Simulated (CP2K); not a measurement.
# AlClF2 (SMILES [F][Al]([F])[Cl]) at PBE/def2-SVPD

Aim: the energy change on altering one bond length of AlClF2 at PBE/def2-SVPD, from 2 runs. 

The results are computed with CP2K 2026.2.

3 further runs of the same task are left out: 3 that didn't finish.

### 1 The structure to begin with

The species is AlClF2 (4 atoms), meant as a singlet with charge 0. SMILES: `[F][Al]([F])[Cl]`. The shape is that of a PBE0-D4/def2-TZVP optimisation.

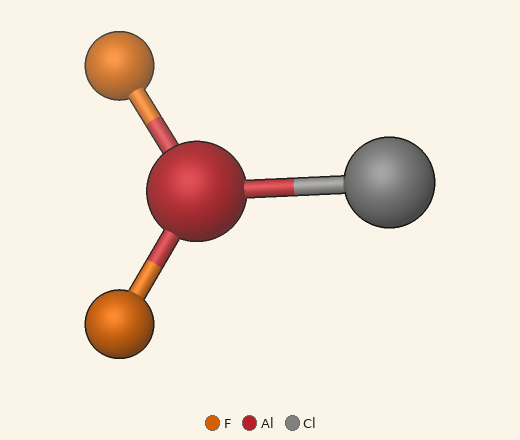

The structure, seen from a chosen angle (fluorine orange, aluminium red, chlorine grey).

### 2 A single-point energy at PBE/def2-SVPD

calc.inp

```
&GLOBAL
    PROJECT_NAME calc
    RUN_TYPE ENERGY
    PRINT_LEVEL MEDIUM
&END

&FORCE_EVAL
    METHOD Quickstep
    &DFT
        BASIS_SET_FILE_NAME ./def2_svpd.basis
        POTENTIAL_FILE_NAME POTENTIAL
        &QS
            METHOD GAPW
            EPS_DEFAULT 1.0E-10
        &END
        &MGRID
            CUTOFF 280
            REL_CUTOFF 50
            NGRIDS 4
        &END
        &POISSON
            PERIODIC NONE
            POISSON_SOLVER MULTIPOLE
        &END
        &SCF
            SCF_GUESS ATOMIC
            EPS_SCF 1.0E-06
            MAX_SCF 30
            &OT
                MINIMIZER DIIS
                PRECONDITIONER FULL_ALL
            &END
            &OUTER_SCF
                EPS_SCF 1.0E-06
                MAX_SCF 5
            &END
        &END
        &XC
            &XC_FUNCTIONAL
                &GGA_X_PBE
                &END
                &GGA_C_PBE
                &END
            &END
        &END
        &PRINT
            &MOMENTS
                PERIODIC F
                REFERENCE COM
                MAX_MOMENT 1
            &END
            &MO_CUBES
                NLUMO 1
                NHOMO -1
                WRITE_CUBE F
            &END
            &LOWDIN ON
            &END
            &HIRSHFELD OFF
            &END
        &END
    &END
    &SUBSYS
        &CELL
            ABC 10.9 11.2 10.8
            PERIODIC NONE
        &END
        &COORD
            F      0.997200     0.721760     1.149640
            Al     0.069280    -0.050750     0.053570
            F      0.273490    -1.653820    -0.164660
            Cl    -1.339980     0.982810    -1.038560
        &END
        &TOPOLOGY
            &CENTER_COORDINATES
            &END
        &END
        &KIND F
            BASIS_SET def2-SVPD
            POTENTIAL ALL
            LEBEDEV_GRID 194
            RADIAL_GRID 100
        &END
        &KIND Al
            BASIS_SET def2-SVPD
            POTENTIAL ALL
            LEBEDEV_GRID 194
            RADIAL_GRID 100
        &END
        &KIND Cl
            BASIS_SET def2-SVPD
            POTENTIAL ALL
            LEBEDEV_GRID 194
            RADIAL_GRID 100
        &END
    &END
&END
```

Started as:

```sh
$ OMP_NUM_THREADS=1 cp2k.psmp -i calc.inp -o calc.out
```

Output, shortened:

```text
CP2K| version string:                                       CP2K version 2026.2
[...]
 GLOBAL| Method name                                                        CP2K
[...]
 GLOBAL| Run type                                                         ENERGY
[...]
 DFT| Spin restricted Kohn-Sham (RKS) calculation                            RKS
 DFT| Multiplicity                                                             1
[...]
 DFT| Charge                                                                   0
[...]
 FUNCTIONAL| GGA_X_PBE:
[...]
 FUNCTIONAL| GGA_C_PBE:
[...]
 QS| Method:                                                                GAPW
[...]
 QS| Density cutoff [a.u.]:                                                140.0
[...]
 QS| Relative density cutoff [a.u.]:                                        25.0
[...]
                             - Atoms:                                          4
[...]
                             - Spherical basis functions:                     97
[...]
 Number of electrons:                                                         48
[...]
     1 OT DIIS     0.15E+00    1.1     0.32827286      -874.2168486269 -8.74E+02
[...]
     9 OT DIIS     0.15E+00    1.2     0.00000050      -901.6644619679 -1.44E-09
  *** SCF run converged in     9 steps ***
[...]
  Overlap energy of the core charge distribution:               0.00000006421473
  Self energy of the core charge distribution:               -513.91147201027320
  Core Hamiltonian energy:                                   -407.56496813037631
  Hartree energy:                                              76.30930992524665
  Exchange-correlation energy:                                -17.63068246595492
[...]
                     Mulliken Population Analysis
 #  Atom  Element  Kind  Atomic population                           Net charge
       1     F        1          9.561003                             -0.561003
       2     Al       2         11.368544                              1.631456
       3     F        1          9.560585                             -0.560585
       4     Cl       3         17.509868                             -0.509868
 # Total charge                             48.000000                  0.000000
[...]
  Dipole moment [Debye]
    X= -0.3422636E+00 Y=  0.2595642E+00 Z= -0.2676566E+00  Total=      0.5061206
[...]
 WARNING : did not converge in ot_eigensolver
 number of iterations          299  exceeded maximum
 current gradient / target gradient   9.5637911851720683E-005  /    1.0000000000000001E-005
[...]
 HOMO - LUMO gap [eV] :    6.167055
 ENERGY| Total FORCE_EVAL ( QS ) energy [hartree]           -901.664461967901843
[...]
```

Wall time 48 s (1 thread of Arm Neoverse V2, shared host); peak memory 0.78 GiB.

### 3 The distorted shape, same level

mol.inp

```
&GLOBAL
  PROJECT_NAME mol
  RUN_TYPE ENERGY
  PRINT_LEVEL MEDIUM
&END GLOBAL
&FORCE_EVAL
  METHOD QS
  &DFT
    BASIS_SET_FILE_NAME ./def2_svpd.basis
    POTENTIAL_FILE_NAME POTENTIAL
    &QS
      METHOD GAPW
      EPS_DEFAULT 1.0E-10
    &END QS
    &MGRID
      CUTOFF 280
      REL_CUTOFF 50
      NGRIDS 4
    &END MGRID
    &POISSON
      PERIODIC NONE
      POISSON_SOLVER MULTIPOLE
    &END POISSON
    &SCF
      SCF_GUESS ATOMIC
      EPS_SCF 1.0E-07
      MAX_SCF 40
      &OT
        MINIMIZER CG
        PRECONDITIONER FULL_SINGLE_INVERSE
      &END OT
      &OUTER_SCF
        EPS_SCF 1.0E-07
        MAX_SCF 10
      &END OUTER_SCF
    &END SCF
    &XC
      &XC_FUNCTIONAL
        &GGA_X_PBE
        &END GGA_X_PBE
        &GGA_C_PBE
        &END GGA_C_PBE
      &END XC_FUNCTIONAL
    &END XC
    &PRINT
      &MOMENTS
        PERIODIC F
        REFERENCE COM
        MAX_MOMENT 1
      &END MOMENTS
      &MO_CUBES
        NLUMO 3
        NHOMO -1
        WRITE_CUBE F
      &END MO_CUBES
      &LOWDIN ON
      &END LOWDIN
      &HIRSHFELD OFF
      &END HIRSHFELD
    &END PRINT
  &END DFT
  &SUBSYS
    &CELL
      ABC 11.1 11.2 11
      PERIODIC NONE
    &END CELL
    &COORD
      F      1.136386     0.837635     1.314049
      Al     0.069280    -0.050750     0.053570
      F      0.273490    -1.653820    -0.164660
      Cl    -1.339980     0.982810    -1.038560
    &END COORD
    &TOPOLOGY
      &CENTER_COORDINATES
      &END CENTER_COORDINATES
    &END TOPOLOGY
    &KIND F
      BASIS_SET def2-SVPD
      POTENTIAL ALL
      LEBEDEV_GRID 194
      RADIAL_GRID 100
    &END KIND
    &KIND Al
      BASIS_SET def2-SVPD
      POTENTIAL ALL
      LEBEDEV_GRID 194
      RADIAL_GRID 100
    &END KIND
    &KIND Cl
      BASIS_SET def2-SVPD
      POTENTIAL ALL
      LEBEDEV_GRID 194
      RADIAL_GRID 100
    &END KIND
  &END SUBSYS
&END FORCE_EVAL
```

Started as:

```sh
$ OMP_NUM_THREADS=1 cp2k.psmp mol.inp > mol.out
```

Output, shortened:

```text
CP2K| version string:                                       CP2K version 2026.2
[...]
 GLOBAL| Method name                                                        CP2K
[...]
 GLOBAL| Run type                                                         ENERGY
[...]
 DFT| Spin restricted Kohn-Sham (RKS) calculation                            RKS
 DFT| Multiplicity                                                             1
[...]
 DFT| Charge                                                                   0
[...]
 FUNCTIONAL| GGA_X_PBE:
[...]
 FUNCTIONAL| GGA_C_PBE:
[...]
 QS| Method:                                                                GAPW
[...]
 QS| Density cutoff [a.u.]:                                                140.0
[...]
 QS| Relative density cutoff [a.u.]:                                        25.0
[...]
                             - Atoms:                                          4
[...]
                             - Spherical basis functions:                     97
[...]
 Number of electrons:                                                         48
[...]
     1 OT CG       0.80E-01    1.2     0.83363766      -870.4497680603 -8.70E+02
[...]
    31 OT CG       0.87E-03    1.2     0.00000010      -901.6506910164  9.09E-13
  *** SCF run converged in    31 steps ***
[...]
  Overlap energy of the core charge distribution:               0.00000003664660
  Self energy of the core charge distribution:               -513.91147201027320
  Core Hamiltonian energy:                                   -407.80485206467404
  Hartree energy:                                              76.54908651565837
  Exchange-correlation energy:                                -17.58561099443927
[...]
                     Mulliken Population Analysis
 #  Atom  Element  Kind  Atomic population                           Net charge
       1     F        1          9.613772                             -0.613772
       2     Al       2         11.340848                              1.659152
       3     F        1          9.557663                             -0.557663
       4     Cl       3         17.487717                             -0.487717
 # Total charge                             48.000000                  0.000000
[...]
  Dipole moment [Debye]
    X= -0.9563371E+00 Y= -0.1184007E+00 Z= -0.9589353E+00  Total=      1.3594692
[...]
 HOMO - LUMO gap [eV] :    5.775124
 ENERGY| Total FORCE_EVAL ( QS ) energy [hartree]           -901.650691016413361
[...]
```

Run time: 7 min. Hardware: 1 thread of Arm Neoverse V2, shared host; peak memory 0.79 GiB.

### 4 Outcome

Level: PBE/def2-SVPD.

| quantity | value |
| --- | --- |
| first shape: total energy | -901.66446 Eh |
| first shape: dipole moment | 0.51 D |
| first shape: HOMO energy | -8.60 eV |
| first shape: LUMO energy | -2.43 eV |
| first shape: HOMO–LUMO gap | 6.17 eV |
| distorted shape: total energy | -901.65069 Eh |
| distorted shape: dipole moment | 1.36 D |
| distorted shape: HOMO energy | -8.76 eV |
| distorted shape: LUMO energy | -2.99 eV |
| distorted shape: HOMO–LUMO gap | 5.78 eV |
| energy change with the F1–Al2 bond stretched from 1.631 to 1.875 Å | 0.375 eV |

In words: With the F1–Al2 bond stretched from 1.631 to 1.875 Å the energy rises by 0.37 eV (36.2 kJ/mol). The first shape isn't relaxed at this level, so the change isn't measured from a minimum.
